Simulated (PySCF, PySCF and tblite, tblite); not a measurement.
# C4H5N: telling isomers apart by computed NMR

Aim: see whether computed shieldings tell isomers of C4H5N apart.

Programs: PySCF 2.14.0 with density-fitted response routines of our own, and tblite 0.8.0. All values are computed, except where a source is named. Atoms count from 0 throughout.

## Step 1: The molecule as given

10 atoms, charge 0, multiplicity 1; geometry from: MMFF94s geometry. This is the first candidate.

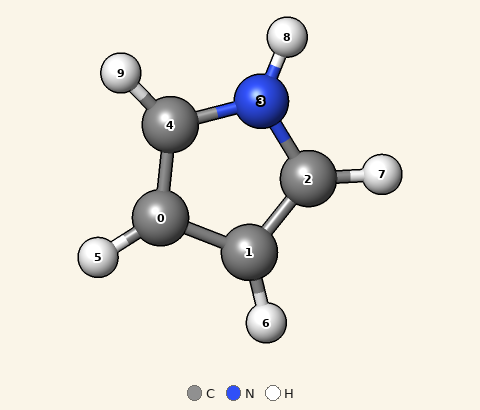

The starting geometry (carbon grey, nitrogen blue, hydrogen white), atoms numbered.

## Step 2: GFN2-xTB relaxation, isomer A, conformer 1

Job settings and geometry (Å):

```
{"job": {"xc": "GFN2-xTB", "basis": "xTB", "kind": "relax"}, "charge": 0, "multiplicity": 1}
C      0.329900    -1.153900     0.003300
C     -1.006800    -0.646400    -0.053600
C     -0.912500     0.720200    -0.029800
N      0.402500     1.077700     0.011200
C      1.167800    -0.068100     0.050300
H      0.618200    -2.191100     0.007400
H     -1.914100    -1.228000    -0.086000
H     -1.685400     1.487800    -0.054200
H      0.765400     2.013600     0.039900
H      2.243900    -0.007100     0.089100
```

Run with:

```bash
OMP_NUM_THREADS=1 python ens_run.py task.json out
```

This one command runs the whole study; its stages follow in the order run.

Standard output:

```text
step      E/eV     max force
  0    -381.39493    1.045
  1    -381.41355    0.456
  2    -381.42122    0.226
  3    -381.42542    0.086
  4    -381.42563    0.038
  5    -381.42563    0.038
  6    -381.42570    0.032
  7    -381.42583    0.038
  8    -381.42595    0.023
  9    -381.42598    0.014
 10    -381.42600    0.014
 11    -381.42601    0.010
 12    -381.42602    0.005
 13    -381.42602    0.003
```

Relaxing gained 0.031 eV and moved the atoms by 0.02 Å on average (rms).

## Step 3: Shieldings, isomer A, conformer 1: PBE0/pcSseg-1 in chloroform

Job settings and geometry (Å):

```
{"job": {"xc": "PBE0", "basis": "pcSseg-1", "solvent": "chloroform", "kind": "nmr", "pop": true}, "charge": 0, "multiplicity": 1}
C      0.321402    -1.140943     0.002528
C     -0.995196    -0.640975    -0.046467
C     -0.909692     0.723419    -0.033579
N      0.404109     1.064521     0.020848
C      1.161356    -0.063078     0.043289
H      0.610222    -2.173222     0.007600
H     -1.895302    -1.221698    -0.086333
H     -1.680315     1.468562    -0.058095
H      0.760603     2.005079     0.040224
H      2.231697    -0.017010     0.087456
```

Standard output:

```text
coarse grid: 8512 points
cycle   1  E = -209.8375923438  dE =  9.998e-01  |g| = 3.759e-01  |ddm| = 2.905e+00
cycle   2  E = -209.8206453450  dE =  1.695e-02  |g| = 4.667e-01  |ddm| = 7.623e-01
cycle   3  E = -209.8762570367  dE = -5.561e-02  |g| = 7.276e-02  |ddm| = 4.250e-01
cycle   4  E = -209.8773119541  dE = -1.055e-03  |g| = 2.744e-02  |ddm| = 6.791e-02
cycle   5  E = -209.8774795757  dE = -1.676e-04  |g| = 3.955e-03  |ddm| = 2.164e-02
cycle   6  E = -209.8774820857  dE = -2.510e-06  |g| = 1.915e-03  |ddm| = 3.435e-03
final grid: 82688 points
cycle   7  E = -209.9044225574  dE = -2.122e-05  |g| = 7.673e-03  |ddm| = 2.668e-02
cycle   8  E = -209.9044171358  dE =  5.422e-06  |g| = 9.428e-03  |ddm| = 1.167e-02
cycle   9  E = -209.9044362133  dE = -1.908e-05  |g| = 8.049e-04  |ddm| = 5.946e-03
cycle  10  E = -209.9044363507  dE = -1.374e-07  |g| = 2.537e-04  |ddm| = 6.899e-04
cycle  11  E = -209.9044363632  dE = -1.248e-08  |g| = 7.075e-05  |ddm| = 2.056e-04
cycle  12  E = -209.9044363644  dE = -1.132e-09  |g| = 2.472e-05  |ddm| = 7.038e-05
cycle  13  E = -209.9044363645  dE = -1.492e-10  |g| = 1.327e-06  |ddm| = 2.058e-05
converged SCF energy = -209.9044363645

GIAO shielding tensors (ppm)
atom      isotropic    diamagn.    paramagn.     s11        s22        s33       span
  0 C       74.945     253.185    -178.239     -7.190     64.544    167.481    174.671
  1 C       74.929     253.182    -178.253     -7.214     64.528    167.472    174.685
  2 C       66.105     250.875    -184.769     -9.297     62.361    145.252    154.549
  3 N       92.302     325.102    -232.800     -3.137     93.484    186.558    189.695
  4 C       66.122     250.872    -184.750     -9.262     62.378    145.250    154.512
  5 H       25.222      31.266      -6.043     22.822     25.871     26.974      4.151
  6 H       25.222      31.265      -6.043     22.822     25.871     26.973      4.151
  7 H       24.762      30.234      -5.472     21.560     25.531     27.194      5.635
  8 H       23.303      30.666      -7.364     17.240     23.193     29.475     12.235
  9 H       24.763      30.234      -5.471     21.560     25.531     27.196      5.636
```

Wall time 7 s (1 thread of Arm Neoverse V1, shared host).

Key values: HOMO -6.21 eV, LUMO 1.16 eV; dipole 2.45 D.

## Step 4: Single-point energy, isomer A, conformer 1: PBE0/def2-TZVP in chloroform

Changed since step 3:

```diff
@@ -1,2 +1,2 @@
-{"job": {"xc": "PBE0", "basis": "pcSseg-1", "solvent": "chloroform", "kind": "nmr", "pop": true}, "charge": 0, "multiplicity": 1}
+{"job": {"xc": "PBE0", "basis": "def2-TZVP", "solvent": "chloroform", "kind": "sp"}, "charge": 0, "multiplicity": 1}
 C      0.321402    -1.140943     0.002528
```

Standard output:

```text
coarse grid: 8512 points
cycle   1  E = -209.9743211889  dE =  9.904e-01  |g| = 4.078e-01  |ddm| = 2.497e+00
cycle   2  E = -209.9500183692  dE =  2.430e-02  |g| = 5.172e-01  |ddm| = 6.461e-01
cycle   3  E = -210.0185871440  dE = -6.857e-02  |g| = 6.995e-02  |ddm| = 4.082e-01
cycle   4  E = -210.0193942690  dE = -8.071e-04  |g| = 3.731e-02  |ddm| = 6.641e-02
cycle   5  E = -210.0197080370  dE = -3.138e-04  |g| = 4.474e-03  |ddm| = 2.364e-02
cycle   6  E = -210.0197116857  dE = -3.649e-06  |g| = 1.848e-03  |ddm| = 4.170e-03
final grid: 82688 points
cycle   7  E = -210.0060768268  dE = -4.236e-05  |g| = 7.769e-03  |ddm| = 6.544e-02
cycle   8  E = -210.0060701108  dE =  6.716e-06  |g| = 9.677e-03  |ddm| = 1.037e-02
cycle   9  E = -210.0060901405  dE = -2.003e-05  |g| = 8.539e-04  |ddm| = 5.542e-03
cycle  10  E = -210.0060902651  dE = -1.245e-07  |g| = 4.049e-04  |ddm| = 7.218e-04
cycle  11  E = -210.0060903010  dE = -3.589e-08  |g| = 7.124e-05  |ddm| = 2.615e-04
cycle  12  E = -210.0060903019  dE = -9.520e-10  |g| = 3.696e-05  |ddm| = 6.787e-05
cycle  13  E = -210.0060903023  dE = -3.288e-10  |g| = 2.611e-06  |ddm| = 2.609e-05
converged SCF energy = -210.0060903023
```

Wall time 6.1 s (1 thread of Arm Neoverse V1, shared host).

This run: HOMO -6.16 eV, LUMO 1.08 eV; dipole 2.44 D.

## Step 5: Couplings, isomer A, conformer 1: B3LYP/pcJ-1

Changed since step 4:

```diff
@@ -1,2 +1,2 @@
-{"job": {"xc": "PBE0", "basis": "def2-TZVP", "solvent": "chloroform", "kind": "sp"}, "charge": 0, "multiplicity": 1}
+{"job": {"xc": "B3LYP", "basis": "pcJ-1", "kind": "j"}, "charge": 0, "multiplicity": 1}
 C      0.321402    -1.140943     0.002528
```

Standard output:

```text
coarse grid: 8512 points
cycle   1  E = -210.0884342054  dE =  9.357e-01  |g| = 4.506e-01  |ddm| = 2.816e+00
cycle   2  E = -210.0406281173  dE =  4.781e-02  |g| = 6.218e-01  |ddm| = 9.600e-01
cycle   3  E = -210.1402474774  dE = -9.962e-02  |g| = 1.144e-01  |ddm| = 6.161e-01
cycle   4  E = -210.1428412921  dE = -2.594e-03  |g| = 4.636e-02  |ddm| = 1.121e-01
cycle   5  E = -210.1433219508  dE = -4.807e-04  |g| = 6.748e-03  |ddm| = 3.645e-02
cycle   6  E = -210.1433290604  dE = -7.110e-06  |g| = 3.360e-03  |ddm| = 5.599e-03
cycle   7  E = -210.1433313200  dE = -2.260e-06  |g| = 2.547e-04  |ddm| = 1.994e-03
final grid: 82688 points
cycle   8  E = -210.1821743202  dE = -8.156e-05  |g| = 5.863e-03  |ddm| = 1.784e-02
cycle   9  E = -210.1821692690  dE =  5.051e-06  |g| = 7.649e-03  |ddm| = 9.244e-03
cycle  10  E = -210.1821820083  dE = -1.274e-05  |g| = 1.086e-03  |ddm| = 5.223e-03
cycle  11  E = -210.1821821727  dE = -1.644e-07  |g| = 6.786e-04  |ddm| = 1.274e-03
cycle  12  E = -210.1821822794  dE = -1.067e-07  |g| = 9.385e-05  |ddm| = 5.457e-04
cycle  13  E = -210.1821822813  dE = -1.935e-09  |g| = 2.394e-05  |ddm| = 8.061e-05
cycle  14  E = -210.1821822814  dE = -1.311e-10  |g| = 3.137e-06  |ddm| = 1.725e-05
converged SCF energy = -210.1821822814

Indirect spin-spin couplings (Hz)
  i      j    bonds     total        FC       PSO       DSO        SD
  0 C    1 C    1     57.091    62.417    -5.559     0.233         -
  0 C    2 C    2      2.985     3.040    -0.042    -0.013         -
  0 C    3 N    2     -5.088    -4.707     0.049     0.006    -0.436
  0 C    4 C    1     74.576    81.629    -7.294     0.241         -
  0 C    5 H    1    176.413   174.974     0.565     0.874         -
  0 C    6 H    2      4.103     5.025    -0.490    -0.432         -
  0 C    7 H    3      7.757     7.957     0.435    -0.636         -
  0 C    8 H    3      7.745     7.931     0.624    -0.810         -
  0 C    9 H    2      7.317     8.414    -0.571    -0.526         -
  1 C    2 C    1     74.569    81.622    -7.294     0.241         -
  1 C    3 N    2     -5.086    -4.704     0.049     0.006    -0.436
  1 C    4 C    2      2.983     3.038    -0.042    -0.013         -
  1 C    5 H    2      4.102     5.024    -0.490    -0.432         -
  1 C    6 H    1    176.425   174.986     0.565     0.874         -
  1 C    7 H    2      7.316     8.413    -0.571    -0.526         -
  1 C    8 H    3      7.744     7.930     0.624    -0.810         -
  1 C    9 H    3      7.756     7.957     0.435    -0.636         -
  2 C    3 N    1    -16.174   -19.352     3.460    -0.104    -0.178
  2 C    4 C    2      6.827     7.144    -0.278    -0.039         -
  2 C    5 H    3      7.993     8.148     0.467    -0.622         -
  2 C    6 H    2      9.602    10.839    -0.796    -0.441         -
  2 C    7 H    1    187.324   185.912     0.456     0.956         -
  2 C    8 H    2      4.852     5.866    -0.282    -0.733         -
  2 C    9 H    3      6.665     6.827     0.526    -0.688         -
  3 N    4 C    1    -16.173   -19.351     3.460    -0.104    -0.178
  3 N    5 H    3     -5.917    -5.951    -0.196     0.254    -0.025
  3 N    6 H    3     -5.915    -5.949    -0.196     0.254    -0.025
  3 N    7 H    2     -4.757    -5.273     0.358     0.159    -0.001
  3 N    8 H    1   -100.114   -97.194    -2.159    -0.404    -0.357
  3 N    9 H    2     -4.757    -5.274     0.358     0.159    -0.001
  4 C    5 H    2      9.604    10.841    -0.796    -0.441         -
  4 C    6 H    3      7.992     8.147     0.467    -0.622         -
  4 C    7 H    3      6.664     6.827     0.526    -0.688         -
  4 C    8 H    2      4.853     5.867    -0.282    -0.733         -
  4 C    9 H    1    187.321   185.910     0.456     0.956         -
  5 H    6 H    3      4.380     4.607     0.845    -1.073         -
  5 H    7 H    4      1.102     1.263     2.161    -2.322         -
  5 H    8 H    4      2.303     2.460     2.518    -2.675         -
  5 H    9 H    3      3.535     3.801     0.962    -1.228         -
  6 H    7 H    3      3.535     3.802     0.961    -1.228         -
  6 H    8 H    4      2.302     2.459     2.518    -2.675         -
  6 H    9 H    4      1.101     1.262     2.161    -2.322         -
  7 H    8 H    3      3.171     3.481     0.812    -1.122         -
  7 H    9 H    4      1.959     2.102     2.246    -2.390         -
  8 H    9 H    3      3.172     3.482     0.812    -1.122         -
```

It took 13 s on 1 thread of Arm Neoverse V1, shared host.

In short: HOMO -5.87 eV, LUMO 1.00 eV; dipole 1.98 D.

## Step 6: The ensemble, isomer A: properties at PBE0/pcSseg-1 in chloroform

Job settings and geometry (Å):

```
{"job": {"study": "conf", "smiles": "c1cc[nH]c1", "search": {"seed": 1536, "n_embed": 60, "ff_keep": 14, "window": 2.5, "nmax": 6, "temps": [250, 298.15, 350], "t_ref": 298.15, "order": 0.0005}, "level": {"nmr": {"xc": "PBE0", "basis": "pcSseg-1", "solvent": "chloroform"}, "sp": {"xc": "PBE0", "basis": "def2-TZVP", "solvent": "chloroform"}, "j": {"xc": "B3LYP", "basis": "pcJ-1"}}, "kind": "conf"}, "charge": 0, "multiplicity": 1}
C      0.321402    -1.140943     0.002528
C     -0.995196    -0.640975    -0.046467
C     -0.909692     0.723419    -0.033579
N      0.404109     1.064521     0.020848
C      1.161356    -0.063078     0.043289
H      0.610222    -2.173222     0.007600
H     -1.895302    -1.221698    -0.086333
H     -1.680315     1.468562    -0.058095
H      0.760603     2.005079     0.040224
H      2.231697    -0.017010     0.087456
```

Standard output:

```text
conformer  sym    E(xTB)   E(DFT)   G(298.15 K)  weight  dipole/D
    1     C2v     0.000    0.000    0.000   1.0000    2.443

mean shielding (ppm) by class
class atoms           250 K   298.15 K      350 K
  0 C  0,1           74.937     74.937     74.937
  1 C  2,4           66.113     66.113     66.113
  2 N  3             92.302     92.302     92.302
  3 H  5,6           25.222     25.222     25.222
  4 H  7,9           24.762     24.762     24.762
  5 H  8             23.303     23.303     23.303
```

The search (ETKDG and KDG, MMFF94s, GFN2-xTB) embedded 60 structures, kept 1 distinct ones after the force field and 1 after xTB; 1 was carried on (window 2.5 kcal/mol at the search's own energies). Energies: PBE0/def2-TZVP in chloroform with D3(BJ).

Conformer by conformer (298 K):

```
no.  group  mirror pair  ΔE xTB  ΔE DFT    ΔG  weight (%)  μ (D)     A, B, C (GHz)
  1    C2v           no    0.00    0.00  0.00       100.0   2.44  9.38, 9.12, 4.63
```

Energies in kcal/mol. ΔG holds xTB vibrations and rotation, symmetry numbers and mirror pairs.

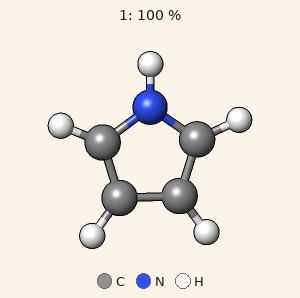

The one conformer.

Shifts against references run at the same level (¹³C TMS 187.6, ¹H TMS 31.70, ¹⁵N NH3 269.8 ppm of shielding), by class of atoms, at 298 K:

```
 atoms                                         environment  average
C2, C4                 aromatic CH next to a ring nitrogen    121.5
C0, C1                                         aromatic CH    112.7
    H8            hydrogen on a pyrrole-type ring nitrogen     8.39
H7, H9  hydrogen on an aromatic CH next to a ring nitrogen     6.94
H5, H6                          hydrogen on an aromatic CH     6.48
    N3                          pyrrole-type ring nitrogen    177.5
```

Couplings (Hz, B3LYP/pcJ-1; one pair named for each class), from conformers that hold 100 % of the weight:

```
 pair  bonds  average
C2–H7      1    187.3
C0–H5      1    176.4
N3–H8      1   -100.1
C0–C4      1     74.6
C0–C1      1     57.1
C2–N3      1    -16.2
C2–H6      2      9.6
C0–H9      2      7.3
C0–N3      2     -5.1
C2–H8      2      4.8
N3–H7      2     -4.8
C0–H6      2      4.1
C2–H5      3      8.0
C0–H7      3      7.8
C0–H8      3      7.7
C2–H9      3      6.7
N3–H5      3     -5.9
H5–H6      3      4.4
H5–H9      3      3.5
H7–H8      3      3.2
H5–H8      4      2.3
H7–H9      4      2.0
H5–H7      4      1.1
```

Effective distances for nuclear Overhauser effects, ⟨r⁻⁶⟩^(−1/6) over all pairs of two classes (Å): H7···H8 2.50; H5···H7 3.00.

## Step 7: GFN2-xTB relaxation, isomer B, conformer 1

Job settings and geometry (Å):

```
{"job": {"xc": "GFN2-xTB", "basis": "xTB", "kind": "relax"}, "charge": 0, "multiplicity": 1}
N      1.969300    -0.700000    -0.059500
C      1.009300     0.181800    -0.061200
C     -0.272900    -0.217300     0.509100
C     -1.327800    -0.454800    -0.452600
C     -1.399200     0.642400     0.244500
H      2.799600    -0.288500    -0.477200
H      1.160200     1.202800    -0.445600
H     -0.291800    -0.782100     1.426600
H     -1.722300    -1.124300    -1.172400
H     -1.915400     1.544600     0.465700
```

Standard output:

```text
step      E/eV     max force
  0    -377.67031    3.599
  1    -377.80028    3.666
  2    -377.91355    0.921
  3    -377.94014    0.743
  4    -377.96801    0.658
  5    -377.97949    0.246
  6    -377.98316    0.170
  7    -377.98700    0.179
  8    -377.99008    0.181
  9    -377.99271    0.168
 10    -377.99486    0.199
 11    -377.99742    0.216
 12    -378.00097    0.232
 13    -378.00592    0.264
 14    -378.01185    0.299
 15    -378.01831    0.285
 16    -378.02490    0.245
 17    -378.03228    0.344
 18    -378.04303    0.471
 19    -378.05775    0.488
 20    -378.07143    0.369
 21    -378.06500    1.162
 22    -378.08392    0.398
 23    -378.08688    0.193
 24    -378.09003    0.166
 25    -378.09189    0.195
 26    -378.09406    0.194
 27    -378.09595    0.137
 28    -378.09780    0.111
 29    -378.09939    0.139
 30    -378.10094    0.136
 31    -378.10249    0.150
 32    -378.10395    0.134
 33    -378.10531    0.126
 34    -378.10654    0.102
 35    -378.10751    0.091
 36    -378.10816    0.066
 37    -378.10864    0.097
 38    -378.10906    0.069
 39    -378.10943    0.046
 40    -378.10969    0.034
 41    -378.10969    0.034
 42    -378.10976    0.029
 43    -378.10986    0.056
 44    -378.10991    0.026
 45    -378.10995    0.030
 46    -378.11003    0.032
 47    -378.11006    0.032
 48    -378.11008    0.017
 49    -378.11011    0.023
 50    -378.11013    0.018
 51    -378.11014    0.012
 52    -378.11016    0.013
 53    -378.11018    0.017
 54    -378.11019    0.016
 55    -378.11021    0.011
 56    -378.11022    0.012
 57    -378.11024    0.014
 58    -378.11025    0.010
 59    -378.11025    0.005
 60    -378.11025    0.006
 61    -378.11025    0.006
 62    -378.11026    0.006
 63    -378.11026    0.003
```

The energy fell by 0.440 eV, and the atoms moved 0.37 Å (root mean square).

## Step 8: Shieldings, isomer B, conformer 1: PBE0/pcSseg-1 in chloroform

Job settings and geometry (Å):

```
{"job": {"xc": "PBE0", "basis": "pcSseg-1", "solvent": "chloroform", "kind": "nmr", "pop": false}, "charge": 0, "multiplicity": 1}
N      2.106796    -0.399348     0.320343
C      1.041824     0.063641    -0.163519
C     -0.255351    -0.306225     0.405747
C     -1.478945    -0.346384    -0.485354
C     -1.414906     0.663328     0.319106
H      2.963989    -0.092703    -0.133672
H      0.984024     0.756909    -1.019314
H     -0.182196    -0.984337     1.250059
H     -1.956452    -0.913563    -1.244378
H     -1.799900     1.563336     0.728454
```

Standard output:

```text
coarse grid: 8512 points
cycle   1  E = -209.7311479755  dE =  8.119e-01  |g| = 3.806e-01  |ddm| = 2.882e+00
cycle   2  E = -209.7078225359  dE =  2.333e-02  |g| = 5.194e-01  |ddm| = 8.737e-01
cycle   3  E = -209.7655305929  dE = -5.771e-02  |g| = 8.751e-02  |ddm| = 4.928e-01
cycle   4  E = -209.7672049262  dE = -1.674e-03  |g| = 2.698e-02  |ddm| = 9.186e-02
cycle   5  E = -209.7673730069  dE = -1.681e-04  |g| = 5.654e-03  |ddm| = 2.938e-02
cycle   6  E = -209.7673795921  dE = -6.585e-06  |g| = 1.878e-03  |ddm| = 5.878e-03
final grid: 82688 points
cycle   7  E = -209.7958304223  dE = -2.101e-05  |g| = 6.018e-03  |ddm| = 2.540e-02
cycle   8  E = -209.7958290565  dE =  1.366e-06  |g| = 6.603e-03  |ddm| = 1.249e-02
cycle   9  E = -209.7958396215  dE = -1.057e-05  |g| = 5.207e-04  |ddm| = 6.189e-03
cycle  10  E = -209.7958396817  dE = -6.016e-08  |g| = 1.717e-04  |ddm| = 5.729e-04
cycle  11  E = -209.7958396870  dE = -5.306e-09  |g| = 7.906e-05  |ddm| = 1.906e-04
cycle  12  E = -209.7958396883  dE = -1.371e-09  |g| = 1.564e-05  |ddm| = 6.786e-05
cycle  13  E = -209.7958396884  dE = -4.889e-11  |g| = 3.198e-06  |ddm| = 1.368e-05
converged SCF energy = -209.7958396884

GIAO shielding tensors (ppm)
atom      isotropic    diamagn.    paramagn.     s11        s22        s33       span
  0 N      -66.926     320.323    -387.250   -362.877    -73.442    235.540    598.418
  1 C       -0.208     249.579    -249.786    -98.709     -1.116     99.202    197.911
  2 C      159.144     240.782     -81.639    101.009    123.219    253.203    152.194
  3 C       66.743     255.045    -188.302    -73.310     94.258    179.281    252.591
  4 C       66.781     255.051    -188.271    -73.202     94.239    179.305    252.508
  5 H       21.398      29.818      -8.420     15.167     24.158     24.869      9.702
  6 H       24.095      29.712      -5.617     23.376     23.412     25.497      2.121
  7 H       29.460      29.791      -0.331     24.297     27.424     36.659     12.362
  8 H       24.080      31.636      -7.556     20.791     24.649     26.800      6.009
  9 H       24.081      31.636      -7.555     20.793     24.649     26.800      6.007
```

Wall time 5.5 s (1 thread of Arm Neoverse V1, shared host).

Key values: HOMO -7.30 eV, LUMO -0.55 eV; dipole 3.02 D.

## Step 9: Single-point energy, isomer B, conformer 1: PBE0/def2-TZVP in chloroform

Changed since step 8:

```diff
@@ -1,2 +1,2 @@
-{"job": {"xc": "PBE0", "basis": "pcSseg-1", "solvent": "chloroform", "kind": "nmr", "pop": false}, "charge": 0, "multiplicity": 1}
+{"job": {"xc": "PBE0", "basis": "def2-TZVP", "solvent": "chloroform", "kind": "sp"}, "charge": 0, "multiplicity": 1}
 N      2.106796    -0.399348     0.320343
```

Standard output:

```text
coarse grid: 8512 points
cycle   1  E = -209.8708362236  dE =  8.011e-01  |g| = 3.996e-01  |ddm| = 2.489e+00
cycle   2  E = -209.8438173286  dE =  2.702e-02  |g| = 5.479e-01  |ddm| = 1.681e+00
cycle   3  E = -209.9081993000  dE = -6.438e-02  |g| = 9.388e-02  |ddm| = 1.139e+00
cycle   4  E = -209.9100043468  dE = -1.805e-03  |g| = 3.359e-02  |ddm| = 8.131e-02
cycle   5  E = -209.9102658591  dE = -2.615e-04  |g| = 6.097e-03  |ddm| = 2.903e-02
cycle   6  E = -209.9102734663  dE = -7.607e-06  |g| = 2.024e-03  |ddm| = 5.749e-03
final grid: 82688 points
cycle   7  E = -209.8979041533  dE = -3.745e-05  |g| = 6.366e-03  |ddm| = 5.495e-02
cycle   8  E = -209.8979020284  dE =  2.125e-06  |g| = 6.999e-03  |ddm| = 1.650e-02
cycle   9  E = -209.8979137987  dE = -1.177e-05  |g| = 5.943e-04  |ddm| = 8.816e-03
cycle  10  E = -209.8979138661  dE = -6.746e-08  |g| = 2.619e-04  |ddm| = 6.467e-04
cycle  11  E = -209.8979138806  dE = -1.443e-08  |g| = 8.777e-05  |ddm| = 2.781e-04
cycle  12  E = -209.8979138822  dE = -1.611e-09  |g| = 2.394e-05  |ddm| = 9.358e-05
cycle  13  E = -209.8979138823  dE = -1.172e-10  |g| = 3.666e-06  |ddm| = 2.638e-05
converged SCF energy = -209.8979138823
```

Wall time 5.9 s (1 thread of Arm Neoverse V1, shared host).

This run: HOMO -7.33 eV, LUMO -0.63 eV; dipole 3.07 D.

(Part 1 of 4 ends here.)
